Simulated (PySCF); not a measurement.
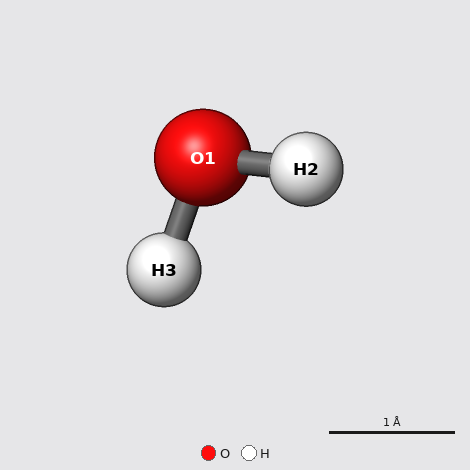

Orthographic view with a scale bar. The geometry was computed by an optimisation with PBE0-D4/def2-TZVP. No frequency run is at hand to confirm it as a minimum.

Write Cartesian coordinates in Å in the frame of the picture: x to the right, y up, z towards the viewer, origin at the mean of the atomic positions.

```xyz
3
H2O
O   -0.17   0.33  -0.11
H    0.65   0.24   0.37
H   -0.48  -0.57  -0.25
```

Run time: the PBE0-D4/def2-TZVP relaxation behind this (3 atoms in its input) took 3.2 s (wall time) on 4 threads of Arm Neoverse V1. The host was shared with other jobs.
